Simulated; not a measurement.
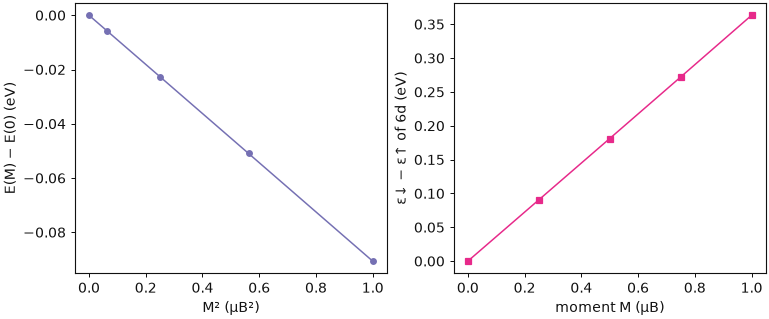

For Ac in [Rn] 6d1 7s2, the spin moment of the 6d shell is fixed at a series of values. Theory: scalar-relativistic Kohn-Sham, LDA (Slater exchange, Perdew-Wang correlation), spin-polarised, spherical densities, finite nucleus (computed with the in-house radial solver). The plot shows the energy and the exchange splitting.

Question: What is the spin-polarisation energy, and which exchange integral follows?

Answer: The energy falls with the moment, to −0.0906 eV at M = 1 μB, the largest moment run; with one electron or hole in the shell the exact energy would hardly depend on M, so most of the fall is the functional's fractional-spin error. A fit E = −I M²/4 gives an exchange integral I of about 0.36 eV, and the exchange splitting grows nearly in proportion to M, to 0.363 eV (0.36 eV per μB).

Cost: 5 timed runs behind this took 0.39 s of wall time each, on one thread (processor not recorded).
